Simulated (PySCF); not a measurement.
## Electronic structure of C5H10B2Si (SMILES BC1=CCC=C(B)[SiH2]1) in real space

Input file:

```
{"job": {"kind": "uv", "xc": "wB97X-D", "basis": "def2-SVPD", "nstates": 8, "ntriplets": 3}, "charge": 0, "multiplicity": 1}
B      2.983300     0.091764    -0.323267
C      1.459965    -0.132243    -0.325184
C      0.963034    -1.381624    -0.274656
C     -0.461874    -1.815044    -0.286053
C     -1.550237    -0.786320    -0.218694
C     -1.446595     0.537956    -0.253025
B     -2.482055     1.651560    -0.181130
Si     0.273823     1.325798    -0.414197
H      3.414883     1.169844    -0.462611
H      3.713362    -0.813901    -0.187862
H      1.653856    -2.220704    -0.231522
H     -0.603898    -2.518592     0.545771
H     -0.616204    -2.416093    -1.194143
H     -2.536174    -1.238657    -0.139494
H     -2.799170     2.095865     0.855106
H     -2.896371     2.129346    -1.166646
H      0.401901     2.042898    -1.695439
H      0.519695     2.284465     0.676630
```

Run with:

```sh
OMP_NUM_THREADS=1 python probes_run.py task.json out
```

Geometry: GFN2-xTB.

These are results of wB97X-D/def2-SVPD, SCF density, gas phase (PySCF), not measurements.

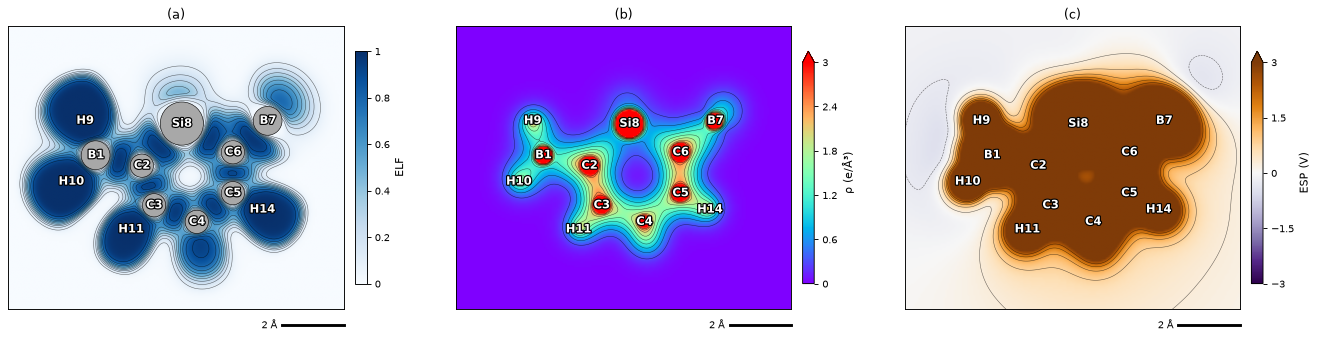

Figure 1. (a) ELF; (b) electron density; (c) molecular electrostatic potential on the plane of atoms C2, Si8 and C6. Grey discs cover the atomic cores in the ELF map.

Q: Read the bonding off the picture.

A:
- The plane passes through B, C, Si and H nuclei.
- C–C (1.33 Å): the density is about 2.2 e/Å³ at the midpoint; the ELF peaks at about 0.90 between the atoms; a multiple bond.
- C–B (1.52 Å): ρ is about 1.5 e/Å³ halfway; the ELF peaks at about 0.95 between the atoms, as expected for localised, covalent bonding.
- C–Si (1.88 Å): ρ at the midpoint is about 0.95 e/Å³; the ELF peaks at about 0.95 between the atoms: a shared electron pair.
- C–H (1.09 Å): ρ at the midpoint is about 2 e/Å³; the ELF climbs to about 1 towards the hydrogen, as it does in any bond to H: a covalent bond by its length.
- C–C (1.49 Å): the density is about 1.8 e/Å³ at the midpoint; the ELF peaks at about 0.95 between the atoms: a covalent bond.
- In this plane, outside the dense part of the molecule, the potential is most negative (−0.5 V) near H9.

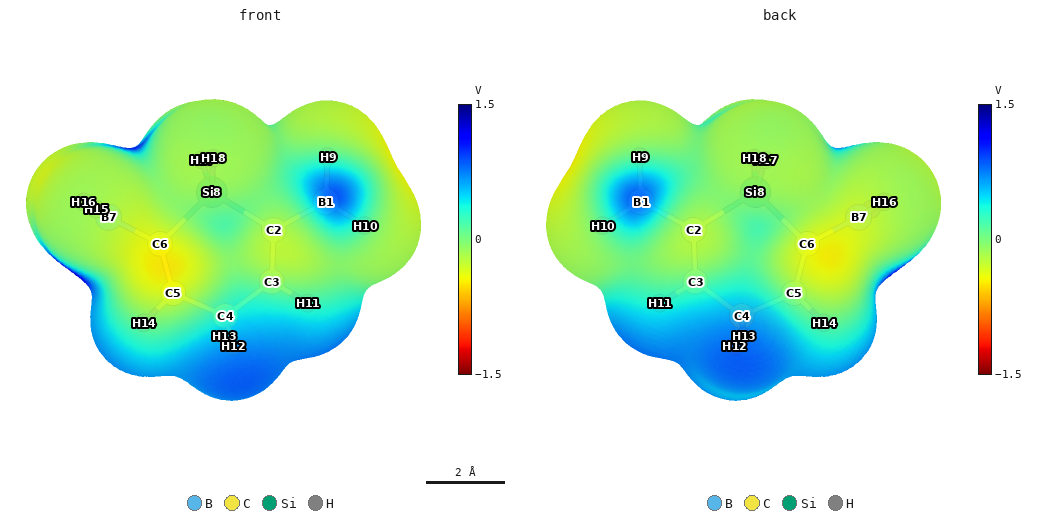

Figure 2. The electrostatic potential painted on the density surface at 0.001 e/bohr³, seen from the front and from behind; red is negative and blue positive.

Q: Which sites attract a positive test charge, and which a negative one?

A: A positive charge is drawn to the negative regions and a negative charge to the positive ones. The most negative region (about −0.5 V, or −12 kcal/mol for a unit charge) lies over the π face of C5 and C6, the most positive (about +1.1 V, or +25 kcal/mol for a unit charge) over B7.

Time and hardware: the TDDFT wB97X-D/def2-SVPD run behind this (18 atoms in its input) took 2.8 min of wall time on one thread of Intel Xeon at 2.5 GHz, with a peak memory of 1.1 GiB. The host was shared, so the time is rough.
